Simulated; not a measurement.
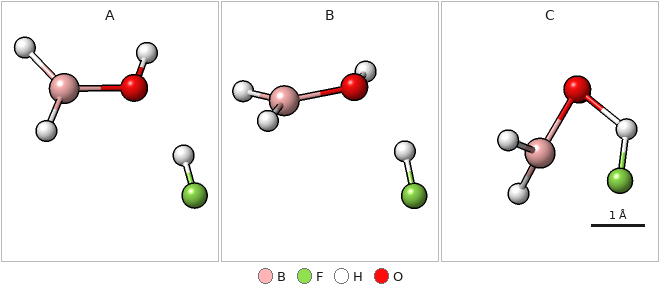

3 geometries from a converged minimum-energy path of BH$_{4}$OF, shuffled. Style: ball-and-stick. Shown from a free direction.

All numbers below come from an electronic-structure code, RKS B3LYP/6-31G*. Run with 5 movable images; climbing image; force threshold 0.05 eV/Å; iteration limit 60; starting path through a guess of the saddle point.

Q: One of them is the converged climbing image. Which?

A: C. In order along the path, whose images run from 0 to 6: C (image 2, +20.0 kcal/mol), B (image 5, +10.0 kcal/mol), A (image 6, +9.8 kcal/mol). Breaking: B–F (1.37 → 3.34 Å), H–O (0.97 → 1.77 Å). Forming: B–O (1.81 → 1.36 Å), F–H (2.57 → 0.94 Å).

Timing: of two timed runs behind this, the shorter took 45 s of wall time and the longer 1.7 min, on one thread of Intel Xeon Platinum 8259CL (Skylake/Cascade Lake). Shared hosts; development build.
